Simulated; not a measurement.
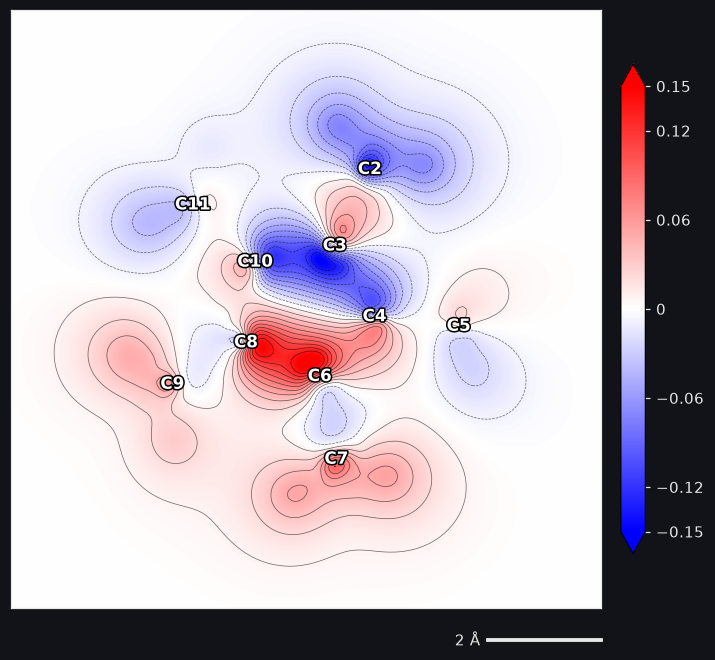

*C₁₀H₁₅Cl₃Hf. One frontier orbital on the plane of atoms C4, C6 and C8 (values in Å⁻³ᐟ²; the overall sign is arbitrary).*

Geometry: PBE-D4/def2-SVP; core potentials replace the inner electrons of Hf.

Computed with RKS PBE0-D4/def2-SVP.

```xyz
29

Hf    0.0030   -0.0107   -1.8618
C    -1.5310   -2.2422    0.4695
C    -0.6901   -1.0085    0.3290
C     0.7473   -0.9644    0.3192
C     1.6640   -2.1528    0.3449
C     1.1517    0.4160    0.3263
C     2.5590    0.9209    0.4471
C    -0.0362    1.2253    0.3199
C    -0.0819    2.7226    0.4033
C    -1.1737    0.3452    0.3185
C    -2.6131    0.7664    0.3707
H    -1.6933   -2.4716    1.5449
H    -1.0522   -3.1251    0.0056
H    -2.5256   -2.1233   -0.0007
H     2.6350   -1.9313   -0.1393
H     1.2201   -3.0247   -0.1754
H     1.8763   -2.4668    1.3905
H     2.6816    1.9213   -0.0115
H     2.8435    1.0092    1.5184
H     3.2852    0.2435   -0.0408
H     0.8130    3.1899   -0.0530
H    -0.1194    3.0505    1.4654
H    -0.9714    3.1368   -0.1091
H    -2.7802    1.7250   -0.1574
H    -2.9441    0.9000    1.4238
H    -3.2803    0.0103   -0.0883
Cl    2.1955    0.0499   -2.7852
Cl   -1.1762    1.8420   -2.7827
Cl   -1.0064   -1.9535   -2.7919
```

Question: Which orbital is it: HOMO or LUMO?

Answer: The HOMO, at −7.11 eV. By Hirshfeld shares it lies mainly on C3 (about 20 %), C6 (about 15 %), C8 (about 10 %), Hf1 (about 10 %) and C10 (about 10 %).

Time and hardware: the PBE0-D4/def2-SVP single point behind this (29 atoms in its input) took 23 s (wall time) on 4 threads of Arm Neoverse V1. Launch command: `dft run in.yaml --threads 4 --pin off --events-out ev --progress --plain --max-ram 6963MiB`. The host was shared, so the time is rough. The program was a development build.
